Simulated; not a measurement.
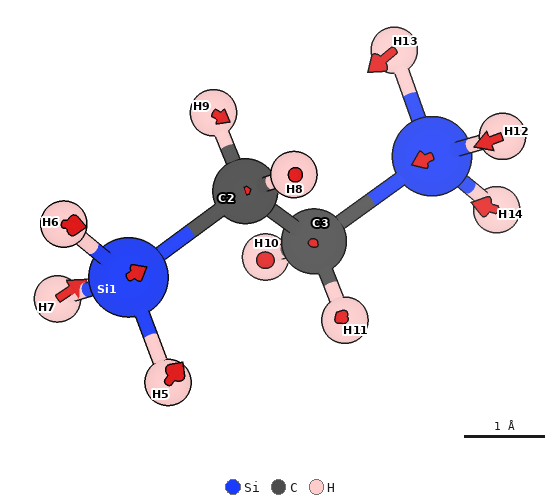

This is a relaxation of C$_{2}$H$_{10}$Si$_{2}$. The starting structure is drawn; red arrows show the displacements, 10 times their true length. The two geometries are superimposed by the best rigid fit.

The picture is a ball-and-stick view, seen from a free direction.

The start comes from PBE-D4/def2-SVP.

All numbers below come from RKS PBE0-D4/def2-TZVP.

Input
```yaml
crystal:
  periodic: [false, false, false]
  atoms:
    - {symbol: Si, position_ang: [-0.653630, 2.212217, -0.263495]}
    - {symbol: C, position_ang: [-0.132096, 0.559883, 0.517870]}
    - {symbol: C, position_ang: [0.137991, -0.552606, -0.516308]}
    - {symbol: Si, position_ang: [0.634024, -2.212839, 0.264931]}
    - {symbol: H, position_ang: [-1.921517, 2.029077, -1.057311]}
    - {symbol: H, position_ang: [-0.892037, 3.262294, 0.790168]}
    - {symbol: H, position_ang: [0.419946, 2.702891, -1.200543]}
    - {symbol: H, position_ang: [-0.930245, 0.251991, 1.229320]}
    - {symbol: H, position_ang: [0.769373, 0.744859, 1.143024]}
    - {symbol: H, position_ang: [0.944830, -0.249641, -1.219861]}
    - {symbol: H, position_ang: [-0.759385, -0.728918, -1.150085]}
    - {symbol: H, position_ang: [-0.456179, -2.693013, 1.188283]}
    - {symbol: H, position_ang: [1.896138, -2.050243, 1.072165]}
    - {symbol: H, position_ang: [0.868987, -3.262052, -0.790459]}
basis:
  gaussian: {orbitals: def2-TZVP}
hamiltonian: {xc: pbe0, dispersion: d4}
relax: {f_tol: 0.005, max_steps: 150}
```

Describe the change and its energy.

Over 5 geometry steps the energy falls by 1.10 kcal/mol. Largest force component: 0.41 eV/Å at the start, 0.0021 eV/Å at the end. The largest move after the best rigid fit is that of H13, 0.053 Å. By element the largest moves are H 0.053 Å, Si 0.032 Å, C 0.011 Å. Near-neighbour distances that change, for instance: C3–Si4 1.901 → 1.878 Å, Si1–H5 1.507 → 1.489 Å, C2–H8 1.113 → 1.096 Å, C2–C3 1.543 → 1.534 Å.

A run of the PBE0-D4/def2-TZVP relaxation behind this (14 atoms in its input) took 17 s on 4 threads of AMD EPYC 7B13. Command: `dft run in.yaml --threads 4 --pin off --events-out ev --progress --plain --max-ram 10444MiB`. The host was shared with other jobs. The program was a development build.
